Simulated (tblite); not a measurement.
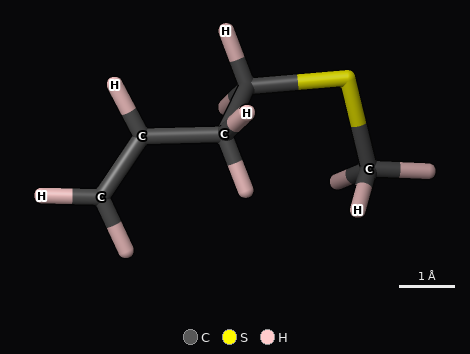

*The structure as given in the input (stick view, seen at a tilt).*

## C₅H₁₀S: geometry relaxation

The run: geometry relaxation of C₅H₁₀S, SMILES C=CCCSC. Method and program: GFN2-xTB geometry optimisation, gas phase (tblite 0.8.0).

Input file:
```
{"job": {"xc": "GFN2-xTB", "basis": "xTB", "kind": "relax"}, "charge": 0, "multiplicity": 1}
C      2.644300     0.699400    -0.334300
C      1.888500    -0.405400    -0.273700
C      0.555700    -0.491200     0.406300
C     -0.547800    -0.842800    -0.611300
S     -2.181600    -1.057600     0.194000
C     -2.568500     0.676000     0.541200
H      2.301900     1.645800     0.090000
H      3.611900     0.697100    -0.817500
H      2.284900    -1.332700    -0.699200
H      0.598500    -1.249200     1.196100
H      0.314500     0.464300     0.890400
H     -0.627900    -0.100400    -1.393200
H     -0.310200    -1.801300    -1.078200
H     -1.886400     1.073000     1.304600
H     -2.495900     1.289400    -0.362300
H     -3.589400     0.744500     0.935700
```

The first line tells a small driver script what to run in tblite; the rest is the geometry in Å.

Machine: 1 CPU thread, shared host.

Command:
```bash
OMP_NUM_THREADS=1 python <driver script> task.json out
```

Log:
```
step      E/eV     max force
  0    -517.16000    1.107
  1    -517.18797    0.790
  2    -517.20089    0.247
  3    -517.20652    0.161
  4    -517.21011    0.098
  5    -517.21156    0.085
  6    -517.21292    0.082
  7    -517.21363    0.065
  8    -517.21406    0.040
  9    -517.21432    0.039
 10    -517.21432    0.039
 11    -517.21444    0.032
 12    -517.21466    0.030
 13    -517.21473    0.035
 14    -517.21486    0.042
 15    -517.21508    0.026
 16    -517.21518    0.027
 17    -517.21531    0.025
 18    -517.21542    0.028
 19    -517.21553    0.021
 20    -517.21559    0.020
 21    -517.21563    0.013
 22    -517.21566    0.013
 23    -517.21569    0.018
 24    -517.21573    0.022
 25    -517.21577    0.017
 26    -517.21580    0.015
 27    -517.21584    0.014
 28    -517.21587    0.022
 29    -517.21591    0.022
 30    -517.21594    0.014
 31    -517.21596    0.012
 32    -517.21598    0.011
 33    -517.21600    0.015
 34    -517.21602    0.015
 35    -517.21604    0.009
 36    -517.21605    0.011
 37    -517.21607    0.012
 38    -517.21609    0.014
 39    -517.21611    0.010
 40    -517.21612    0.007
 41    -517.21613    0.006
 42    -517.21614    0.009
 43    -517.21615    0.010
 44    -517.21616    0.009
 45    -517.21617    0.009
 46    -517.21618    0.008
 47    -517.21619    0.008
 48    -517.21621    0.010
 49    -517.21622    0.009
 50    -517.21623    0.009
 51    -517.21624    0.008
 52    -517.21625    0.008
 53    -517.21626    0.008
 54    -517.21627    0.005
 55    -517.21627    0.003
```

Trajectory as extended XYZ (Å, eV, eV/Å), 12 frames, from step=0 to step=55:
```
16
Properties=species:S:1:pos:R:3:forces:R:3 step=0 energy=-517.16000
C     2.6443    0.6994   -0.3343   -0.7690  -0.5880   0.1120
C     1.8885   -0.4054   -0.2737    0.8800   0.6710   0.0210
C     0.5557   -0.4912    0.4063   -0.1370   0.2350  -0.1970
C    -0.5478   -0.8428   -0.6113    0.3270  -0.4030   0.5640
S    -2.1816   -1.0576    0.1940    0.1630   0.1130  -0.2270
C    -2.5685    0.6760    0.5412   -0.0970   0.5820   0.3180
H     2.3019    1.6458    0.0900    0.1860  -0.4060  -0.1860
H     3.6119    0.6971   -0.8175   -0.1970   0.0440   0.1000
H     2.2849   -1.3327   -0.6992   -0.2950   0.2910   0.1230
H     0.5985   -1.2492    1.1961   -0.0920  -0.0560  -0.1810
H     0.3145    0.4643    0.8904    0.1110  -0.1050  -0.1520
H    -0.6279   -0.1004   -1.3932   -0.0850   0.2740  -0.0680
H    -0.3102   -1.8013   -1.0782   -0.1480  -0.0040   0.0670
H    -1.8864    1.0730    1.3046   -0.1500  -0.1680  -0.2190
H    -2.4959    1.2894   -0.3623    0.0030  -0.2670   0.1050
H    -3.5894    0.7445    0.9357    0.2980  -0.2140  -0.1800
16
Properties=species:S:1:pos:R:3:forces:R:3 step=5 energy=-517.21156
C     2.6324    0.6936   -0.3366   -0.0090   0.0290   0.0240
C     1.8995   -0.4000   -0.2600    0.0230  -0.0190  -0.0300
C     0.5619   -0.4842    0.4012   -0.0650   0.0120   0.0210
C    -0.5320   -0.8476   -0.5994   -0.0140  -0.0160   0.0200
S    -2.1723   -1.0418    0.1809    0.0120  -0.0310  -0.0030
C    -2.5665    0.6930    0.5485    0.0310   0.0040   0.0030
H     2.3073    1.6294    0.0839   -0.0370   0.0530   0.0360
H     3.5969    0.7006   -0.8108    0.0470  -0.0010  -0.0490
H     2.2649   -1.3200   -0.6946   -0.0390  -0.0690  -0.0180
H     0.5925   -1.2517    1.1776   -0.0180  -0.0610   0.0210
H     0.3228    0.4665    0.8789    0.0270   0.0630  -0.0130
H    -0.6308   -0.0939   -1.3791    0.0320   0.0760  -0.0200
H    -0.3218   -1.8081   -1.0700   -0.0290  -0.0130   0.0430
H    -1.8847    1.0704    1.3041    0.0040   0.0310   0.0120
H    -2.4947    1.2771   -0.3639    0.0090   0.0210  -0.0230
H    -3.5830    0.7254    0.9279    0.0260  -0.0770  -0.0240
16
Properties=species:S:1:pos:R:3:forces:R:3 step=10 energy=-517.21432
C     2.6319    0.6949   -0.3354   -0.0120  -0.0280  -0.0040
C     1.8998   -0.4011   -0.2602   -0.0150   0.0010  -0.0040
C     0.5604   -0.4830    0.4038    0.0150  -0.0010  -0.0030
C    -0.5320   -0.8454   -0.5987    0.0090   0.0180   0.0020
S    -2.1700   -1.0416    0.1795    0.0070   0.0100   0.0110
C    -2.5613    0.6936    0.5475    0.0050  -0.0260  -0.0110
H     2.3035    1.6316    0.0873    0.0030  -0.0320   0.0000
H     3.5966    0.7021   -0.8148   -0.0260   0.0140  -0.0030
H     2.2555   -1.3262   -0.6961   -0.0110   0.0120  -0.0030
H     0.5880   -1.2573    1.1764   -0.0120   0.0360   0.0090
H     0.3281    0.4740    0.8754    0.0090  -0.0230   0.0090
H    -0.6257   -0.0860   -1.3765    0.0210  -0.0110  -0.0010
H    -0.3273   -1.8105   -1.0627    0.0070   0.0250   0.0000
H    -1.8837    1.0751    1.3057   -0.0080   0.0100  -0.0090
H    -2.4928    1.2779   -0.3660    0.0090   0.0070   0.0090
H    -3.5787    0.7109    0.9234    0.0000  -0.0130  -0.0030
16
Properties=species:S:1:pos:R:3:forces:R:3 step=15 energy=-517.21508
C     2.6294    0.6913   -0.3366    0.0110   0.0200  -0.0040
C     1.8975   -0.4038   -0.2617   -0.0040  -0.0220   0.0110
C     0.5603   -0.4822    0.4054    0.0200   0.0060   0.0150
C    -0.5307   -0.8424   -0.5979    0.0160   0.0000  -0.0100
S    -2.1660   -1.0423    0.1811   -0.0120   0.0200  -0.0050
C    -2.5610    0.6921    0.5463    0.0060  -0.0130  -0.0030
H     2.3018    1.6255    0.0903   -0.0080  -0.0040   0.0100
H     3.5919    0.7047   -0.8190   -0.0080  -0.0060  -0.0130
H     2.2521   -1.3279   -0.6998   -0.0190  -0.0020  -0.0070
H     0.5849   -1.2514    1.1820   -0.0030  -0.0130   0.0020
H     0.3305    0.4736    0.8791    0.0040   0.0190  -0.0080
H    -0.6197   -0.0853   -1.3782   -0.0030   0.0110   0.0130
H    -0.3241   -1.8057   -1.0632    0.0100  -0.0100   0.0000
H    -1.8859    1.0775    1.3040    0.0050   0.0020   0.0180
H    -2.4905    1.2792   -0.3648   -0.0060  -0.0050  -0.0150
H    -3.5784    0.7060    0.9214   -0.0110  -0.0030  -0.0040
16
Properties=species:S:1:pos:R:3:forces:R:3 step=20 energy=-517.21559
C     2.6273    0.6891   -0.3385    0.0010  -0.0050   0.0040
C     1.8976   -0.4074   -0.2599   -0.0030   0.0040  -0.0010
C     0.5626   -0.4806    0.4104   -0.0110  -0.0050  -0.0040
C    -0.5255   -0.8400   -0.5970   -0.0100  -0.0010   0.0110
S    -2.1630   -1.0405    0.1793    0.0070  -0.0160  -0.0100
C    -2.5601    0.6917    0.5457   -0.0060   0.0050  -0.0020
H     2.2981    1.6191    0.0965    0.0120   0.0030   0.0000
H     3.5858    0.7056   -0.8282   -0.0010   0.0020  -0.0100
H     2.2434   -1.3310   -0.7056    0.0010   0.0010   0.0020
H     0.5814   -1.2494    1.1879    0.0060   0.0010  -0.0010
H     0.3348    0.4783    0.8798    0.0050  -0.0070  -0.0050
H    -0.6145   -0.0808   -1.3755    0.0050   0.0020   0.0120
H    -0.3176   -1.8031   -1.0632    0.0050   0.0100   0.0070
H    -1.8883    1.0793    1.3062   -0.0090  -0.0070  -0.0050
H    -2.4903    1.2777   -0.3666   -0.0010   0.0020   0.0040
H    -3.5794    0.7009    0.9172    0.0010   0.0090  -0.0020
16
Properties=species:S:1:pos:R:3:forces:R:3 step=25 energy=-517.21577
C     2.6275    0.6878   -0.3386   -0.0020  -0.0010  -0.0090
C     1.8967   -0.4082   -0.2600    0.0050   0.0050   0.0000
C     0.5626   -0.4810    0.4124    0.0100   0.0050   0.0070
C    -0.5254   -0.8390   -0.5945    0.0100   0.0020   0.0000
S    -2.1635   -1.0424    0.1769   -0.0120   0.0110   0.0040
C    -2.5616    0.6905    0.5441   -0.0050   0.0000   0.0000
H     2.3013    1.6179    0.0986    0.0070  -0.0030  -0.0010
H     3.5829    0.7060   -0.8345   -0.0010  -0.0060   0.0010
H     2.2407   -1.3318   -0.7072    0.0020   0.0040  -0.0020
H     0.5822   -1.2493    1.1902    0.0030   0.0020   0.0040
H     0.3371    0.4791    0.8796   -0.0040   0.0010   0.0140
H    -0.6118   -0.0777   -1.3708   -0.0050   0.0020  -0.0020
H    -0.3138   -1.8005   -1.0616   -0.0050  -0.0040  -0.0070
H    -1.8913    1.0774    1.3061    0.0010  -0.0080  -0.0030
H    -2.4904    1.2781   -0.3670    0.0020  -0.0040   0.0000
H    -3.5809    0.7019    0.9150   -0.0070  -0.0040  -0.0050
16
Properties=species:S:1:pos:R:3:forces:R:3 step=30 energy=-517.21594
C     2.6280    0.6871   -0.3417    0.0080   0.0030   0.0040
C     1.8967   -0.4080   -0.2599   -0.0040  -0.0010   0.0030
C     0.5643   -0.4803    0.4163   -0.0060  -0.0020  -0.0010
C    -0.5240   -0.8375   -0.5914   -0.0070   0.0030   0.0010
S    -2.1658   -1.0423    0.1747    0.0110  -0.0080  -0.0030
C    -2.5652    0.6896    0.5423    0.0040  -0.0040  -0.0020
H     2.3075    1.6166    0.1004   -0.0020   0.0050  -0.0050
H     3.5809    0.7037   -0.8419    0.0080  -0.0050  -0.0040
H     2.2387   -1.3311   -0.7099   -0.0060   0.0020  -0.0020
H     0.5849   -1.2485    1.1941    0.0020  -0.0030  -0.0010
H     0.3387    0.4794    0.8849    0.0030  -0.0040   0.0040
H    -0.6105   -0.0741   -1.3659    0.0000  -0.0010  -0.0010
H    -0.3122   -1.7978   -1.0616   -0.0050   0.0070   0.0050
H    -1.8943    1.0725    1.3054   -0.0050   0.0070   0.0070
H    -2.4900    1.2778   -0.3680   -0.0020   0.0020  -0.0040
H    -3.5854    0.7019    0.9107    0.0000  -0.0030  -0.0040
16
Properties=species:S:1:pos:R:3:forces:R:3 step=35 energy=-517.21604
C     2.6300    0.6867   -0.3425   -0.0060  -0.0040  -0.0020
C     1.8963   -0.4069   -0.2595    0.0010   0.0010  -0.0020
C     0.5648   -0.4799    0.4189    0.0020   0.0020  -0.0010
C    -0.5238   -0.8354   -0.5894    0.0050  -0.0010   0.0000
S    -2.1654   -1.0434    0.1739    0.0000   0.0060   0.0070
C    -2.5662    0.6883    0.5409   -0.0050   0.0060   0.0030
H     2.3112    1.6172    0.0992    0.0070   0.0000  -0.0040
H     3.5814    0.7004   -0.8464   -0.0040   0.0000   0.0070
H     2.2353   -1.3298   -0.7120   -0.0010  -0.0020   0.0000
H     0.5869   -1.2494    1.1956   -0.0010  -0.0030  -0.0080
H     0.3404    0.4786    0.8901   -0.0010   0.0010   0.0010
H    -0.6099   -0.0718   -1.3636    0.0010   0.0030   0.0030
H    -0.3125   -1.7951   -1.0604    0.0070  -0.0030  -0.0020
H    -1.8983    1.0718    1.3068   -0.0060   0.0030  -0.0030
H    -2.4902    1.2774   -0.3690    0.0050  -0.0050   0.0030
H    -3.5875    0.7002    0.9063   -0.0030  -0.0040  -0.0010
16
Properties=species:S:1:pos:R:3:forces:R:3 step=40 energy=-517.21612
C     2.6309    0.6860   -0.3440    0.0040   0.0030  -0.0030
C     1.8956   -0.4063   -0.2598    0.0010  -0.0010  -0.0010
C     0.5655   -0.4792    0.4206    0.0020  -0.0030  -0.0010
C    -0.5230   -0.8338   -0.5878   -0.0010   0.0010  -0.0010
S    -2.1643   -1.0431    0.1756    0.0020  -0.0030   0.0040
C    -2.5686    0.6881    0.5404   -0.0010  -0.0020   0.0010
H     2.3167    1.6183    0.0970   -0.0040  -0.0030   0.0040
H     3.5816    0.6972   -0.8487    0.0050  -0.0010  -0.0030
H     2.2320   -1.3295   -0.7138    0.0040   0.0000   0.0020
H     0.5884   -1.2516    1.1942    0.0000   0.0000   0.0030
H     0.3414    0.4780    0.8949    0.0000  -0.0030  -0.0040
H    -0.6090   -0.0687   -1.3606   -0.0020   0.0000  -0.0010
H    -0.3105   -1.7930   -1.0596    0.0020   0.0040  -0.0020
H    -1.9041    1.0731    1.3080   -0.0030   0.0040   0.0050
H    -2.4890    1.2761   -0.3697   -0.0030   0.0010  -0.0010
H    -3.5912    0.6973    0.9019   -0.0050   0.0040  -0.0020
16
Properties=species:S:1:pos:R:3:forces:R:3 step=45 energy=-517.21617
C     2.6323    0.6858   -0.3458    0.0000  -0.0050   0.0070
C     1.8964   -0.4061   -0.2604    0.0020  -0.0040   0.0020
C     0.5667   -0.4795    0.4210    0.0000   0.0020  -0.0010
C    -0.5226   -0.8326   -0.5871    0.0000  -0.0010   0.0000
S    -2.1629   -1.0435    0.1786    0.0020   0.0030   0.0010
C    -2.5708    0.6878    0.5407   -0.0010   0.0020   0.0000
H     2.3188    1.6175    0.0970    0.0020  -0.0010  -0.0030
H     3.5833    0.6953   -0.8506   -0.0040   0.0040   0.0000
H     2.2320   -1.3295   -0.7141    0.0050  -0.0030  -0.0020
H     0.5893   -1.2528    1.1939    0.0030   0.0030  -0.0020
H     0.3419    0.4769    0.8962    0.0040   0.0040   0.0010
H    -0.6097   -0.0669   -1.3591   -0.0030   0.0020   0.0030
H    -0.3087   -1.7906   -1.0604   -0.0070  -0.0020  -0.0030
H    -1.9094    1.0753    1.3101   -0.0050  -0.0020  -0.0010
H    -2.4894    1.2750   -0.3699    0.0000  -0.0020   0.0010
H    -3.5948    0.6969    0.8984    0.0010  -0.0020  -0.0010
16
Properties=species:S:1:pos:R:3:forces:R:3 step=50 energy=-517.21623
C     2.6347    0.6840   -0.3458   -0.0010   0.0040  -0.0050
C     1.8982   -0.4074   -0.2606    0.0010   0.0020  -0.0030
C     0.5686   -0.4793    0.4211    0.0030  -0.0030  -0.0010
C    -0.5221   -0.8310   -0.5860   -0.0020   0.0020   0.0020
S    -2.1608   -1.0434    0.1829   -0.0050  -0.0010   0.0010
C    -2.5740    0.6876    0.5406   -0.0010   0.0000   0.0000
H     2.3219    1.6162    0.0962   -0.0010   0.0000   0.0020
H     3.5841    0.6944   -0.8532    0.0040  -0.0010   0.0030
H     2.2338   -1.3307   -0.7150   -0.0020  -0.0010   0.0020
H     0.5917   -1.2531    1.1932   -0.0020  -0.0010   0.0030
H     0.3446    0.4769    0.8977    0.0070  -0.0010  -0.0060
H    -0.6117   -0.0637   -1.3561    0.0010   0.0020   0.0010
H    -0.3095   -1.7880   -1.0624   -0.0050   0.0020   0.0030
H    -1.9178    1.0777    1.3131    0.0030   0.0000  -0.0010
H    -2.4897    1.2734   -0.3705    0.0030   0.0010  -0.0010
H    -3.5997    0.6955    0.8934   -0.0030  -0.0060  -0.0010
16
Properties=species:S:1:pos:R:3:forces:R:3 step=55 energy=-517.21627
C     2.6359    0.6835   -0.3467    0.0000  -0.0010  -0.0010
C     1.8995   -0.4080   -0.2614   -0.0010  -0.0010  -0.0010
C     0.5702   -0.4797    0.4210   -0.0010   0.0020   0.0000
C    -0.5223   -0.8296   -0.5849    0.0000   0.0000   0.0000
S    -2.1602   -1.0434    0.1855    0.0010   0.0000  -0.0010
C    -2.5761    0.6874    0.5405    0.0000  -0.0010   0.0000
H     2.3234    1.6154    0.0962   -0.0020  -0.0010  -0.0010
H     3.5855    0.6939   -0.8538    0.0020   0.0000   0.0020
H     2.2346   -1.3317   -0.7153    0.0010   0.0000  -0.0020
H     0.5929   -1.2533    1.1934    0.0000   0.0010  -0.0010
H     0.3482    0.4770    0.8971    0.0000   0.0020   0.0010
H    -0.6128   -0.0612   -1.3538    0.0000   0.0000   0.0020
H    -0.3114   -1.7862   -1.0628    0.0010   0.0000   0.0010
H    -1.9225    1.0790    1.3144    0.0000  -0.0010   0.0000
H    -2.4894    1.2726   -0.3708   -0.0020   0.0000   0.0010
H    -3.6030    0.6932    0.8900    0.0000   0.0020  -0.0010
```

Summary:

- outcome: converged
- total energy: −517.2163 eV
- peak memory: 0.18 GiB

The GFN2-xTB geometry optimisation behind this (16 atoms in its input) needed 0.26 s (wall time) on one thread of Arm Neoverse V2. The machine was shared, so the time is rough.
